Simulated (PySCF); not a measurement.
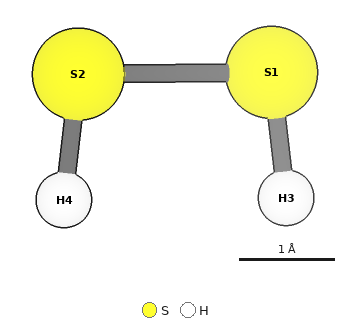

Figure 1. The structure as given in the input (ball-and-stick view, seen at a tilt; atoms are numbered from 1 in the order of the input). Bond lengths as drawn: H–S 1.33 Å and S–S 2.10 Å.

**H2S2: saddle-point search**

H2S2, SMILES SS, computed with PBE0-D3(BJ)/def2-TZVP saddle search from the GFN2-xTB point and Hessian, gas phase (PySCF 2.14.0).

The program's output
```
step      E/eV     max force
  0    -21696.17461   0.2168
  1    -21696.17626   0.0591
  2    -21696.17638   0.0020
```

Trajectory as extended XYZ (Å, eV, eV/Å), 3 frames, from step=0 to step=2
```
4
Properties=species:S:1:pos:R:3:forces:R:3 step=0 energy=-21696.17461
S    -0.1950    0.6533    1.0380    0.0900   0.1770   0.0870
S     0.8987    0.4274   -0.7430    0.1350   0.1680   0.0070
H    -0.9813   -0.4103    0.8776   -0.1220  -0.1710  -0.0320
H     0.2776   -0.6704   -1.1726   -0.1030  -0.1740  -0.0620
4
Properties=species:S:1:pos:R:3:forces:R:3 step=1 energy=-21696.17626
S    -0.1939    0.6581    1.0408   -0.0350  -0.0470  -0.0060
S     0.9030    0.4310   -0.7435   -0.0270  -0.0480  -0.0200
H    -0.9837   -0.4148    0.8767    0.0350   0.0470   0.0080
H     0.2746   -0.6743   -1.1740    0.0270   0.0490   0.0180
4
Properties=species:S:1:pos:R:3:forces:R:3 step=2 energy=-21696.17638
S    -0.1943    0.6571    1.0407    0.0010  -0.0010  -0.0010
S     0.9023    0.4302   -0.7439   -0.0020   0.0000   0.0000
H    -0.9830   -0.4139    0.8764    0.0010   0.0000   0.0010
H     0.2750   -0.6734   -1.1732    0.0000   0.0010   0.0000
```

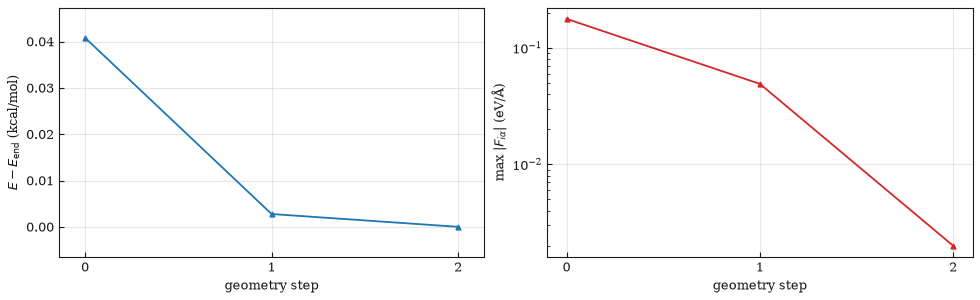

Figure 2. Progress of the saddle-point search, step by step (steps are counted from 0). The largest moves after the best rigid fit, 0.005 Å, are those of S1 and S2. Largest moves by element: S 0.005 Å, H 0.004 Å. Among the contacts that change: S1–H3 1.332 → 1.340 Å, S1–S2 2.102 → 2.107 Å. The energy falls by 0.04 kcal/mol in 2 geometry steps. Largest force component: 0.18 eV/Å at the start, 0.002 eV/Å at the end. (Atoms are counted from 1 in the order of the input.)

This output came from the following input.

The input
```
{"job": {"xc": "PBE0", "basis": "def2-TZVP", "kind": "refine"}, "charge": 0, "multiplicity": 1}
S     -0.194999     0.653301     1.037988
S      0.898668     0.427401    -0.742968
H     -0.981311    -0.410323     0.877555
H      0.277643    -0.670379    -1.172575
```

The first line tells a small driver script what to run in PySCF; the rest is the geometry in Å.

Command:
```bash
OMP_NUM_THREADS=1 python <driver script> task.json out
```

Key numbers

| quantity | value |
| --- | --- |
| outcome | converged |
| total energy | −797.319782 hartree |
| hardware | 1 CPU thread, shared host |
| wall time | 2.6 s |
| peak memory | 0.36 GiB |

Hardware: one thread of AMD EPYC 9R45. The machine was shared with other jobs.
